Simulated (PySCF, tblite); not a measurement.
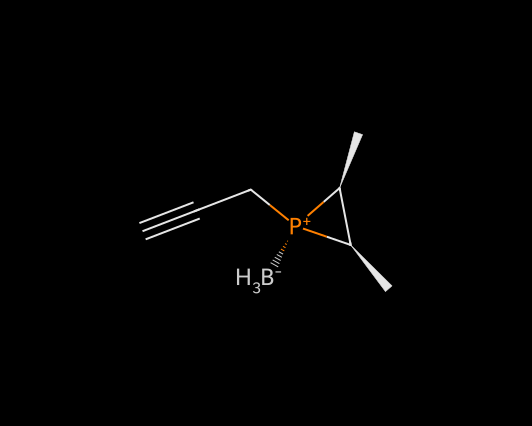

**Write the SMILES.**

[BH3-][P@@+]1(CC#C)[C@H](C)[C@@H]1C

**Give the formula, hydrogens included.**

C7H14BP.

**An optimisation with GFN2-xTB gave a structure of which point group?**

C1.

More results for the same structure follow; atom numbers are the same in all pictures, views and colours differ. Computed geometry: GFN2-xTB optimisation. A GFN2-xTB frequency run at this geometry shows a minimum.

### Quadrupole coupling

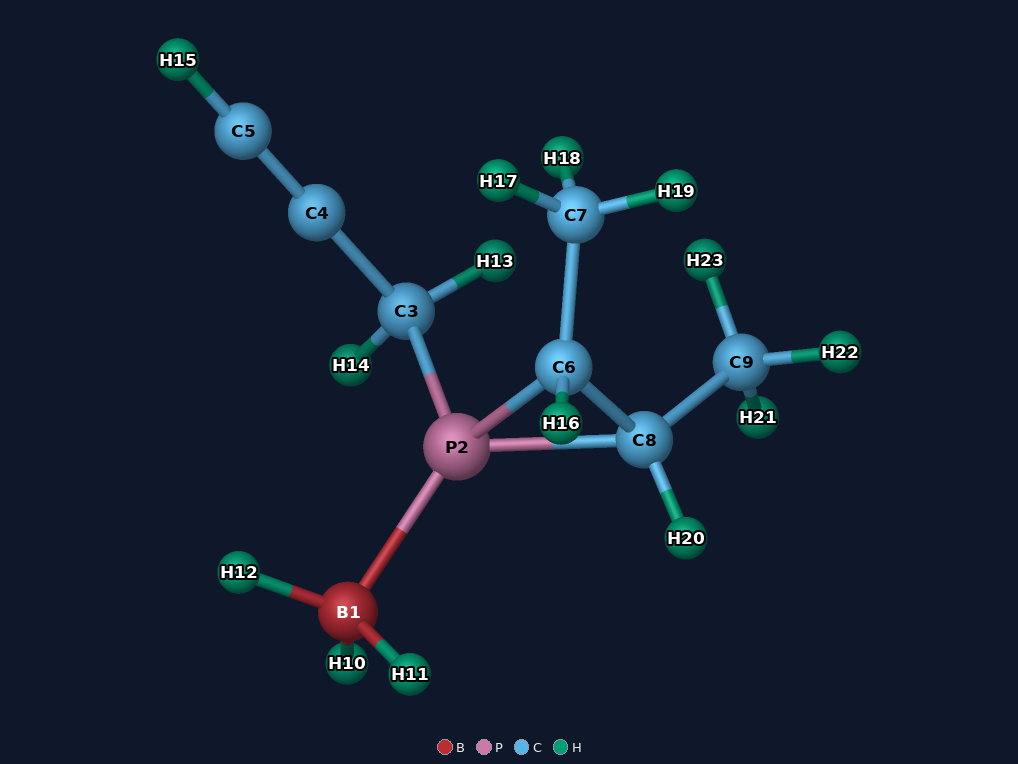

A GFN2-xTB frequency run at this geometry shows a minimum. Electric field gradients from the ground-state density, PBE0/pcSseg-1 (PySCF 2.14.0), non-relativistic apart from any core potentials.

Give the largest field-gradient component, the quadrupole coupling constant and the asymmetry for 11B at B1 (Q = 40.59 mb).

```json
{"atom": "B1", "V_zz (a.u.)": "0.241", "e²qQ/h (MHz)": "2.30", "η": "0.04"}
```

### Dipole moment

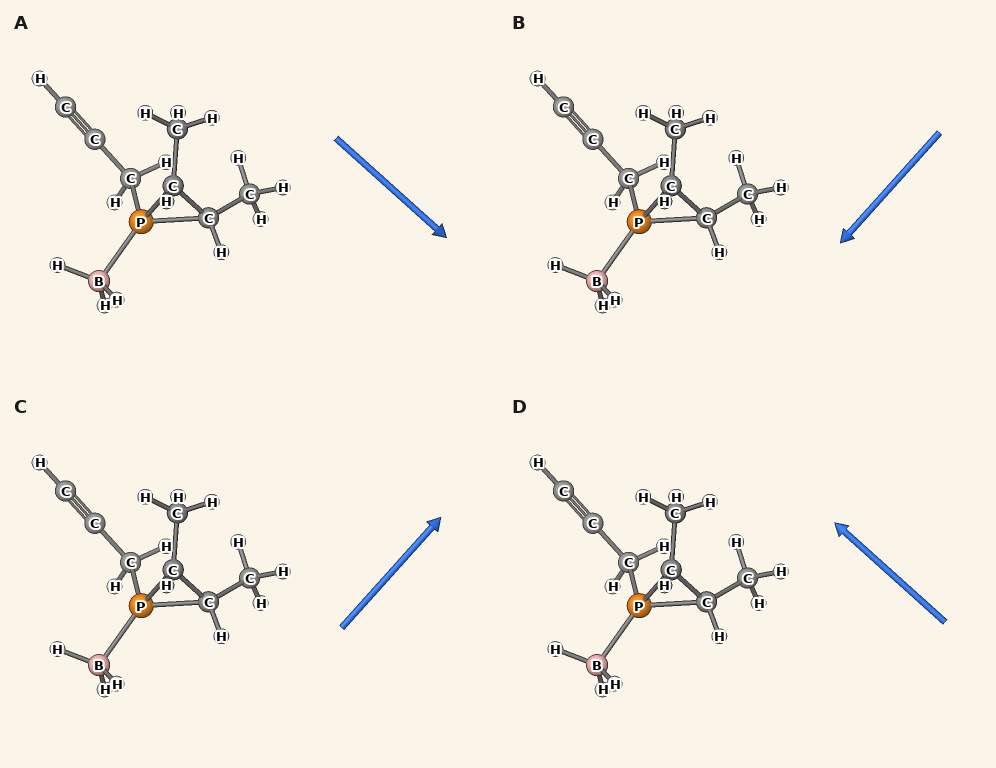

The same molecule four times, each with an arrow. A GFN2-xTB frequency run at this geometry shows a minimum. Level of theory: PBE0/pcSseg-1, gas phase (PySCF 2.14.0).

**Which arrow points along the dipole moment, from the negative to the positive end?**

C. The dipole moment is 5.33 D.

### Ring current

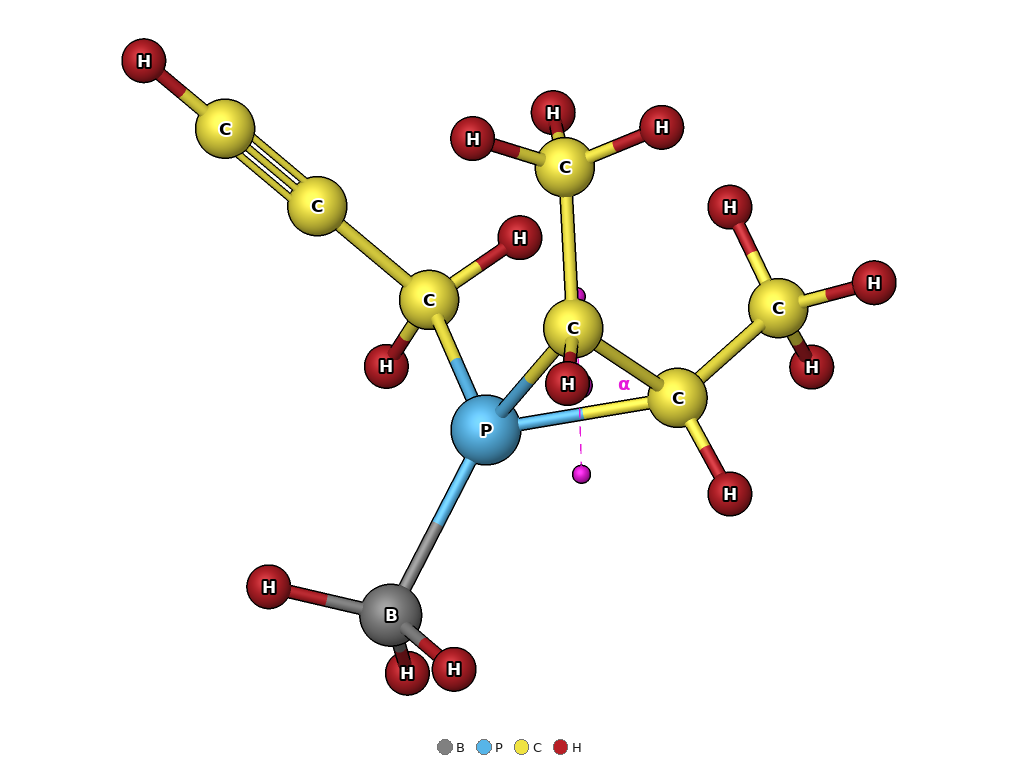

The small points mark where nucleus-independent chemical shifts (NICS) were computed: at the centre of each lettered ring and 1 Å above and below it. A GFN2-xTB frequency run at this geometry shows a minimum. Properties computed with GIAO PBE0/pcSseg-1 NMR shielding, non-relativistic, gas phase (PySCF 2.14.0).

Give NICS(0), NICS(1) and the out-of-plane component NICS(1)zz for each ring (means of the two sides).

```tsv
ring	members	NICS(0)	NICS(1)	NICS(1)zz
α	C2P	−33.6	−8.2	−17.8
```

Values in ppm.

The geometry is semi-empirical. Around B, P such bond lengths and angles can be off by a tenth of an ångström or more and by several degrees, and values that hang on the shape move with them.

Wall time with 23 atoms in the input: PBE0/pcSseg-1 NMR shielding in PySCF, 54 s, on one thread of Arm Neoverse V2. The hosts were shared with other jobs.
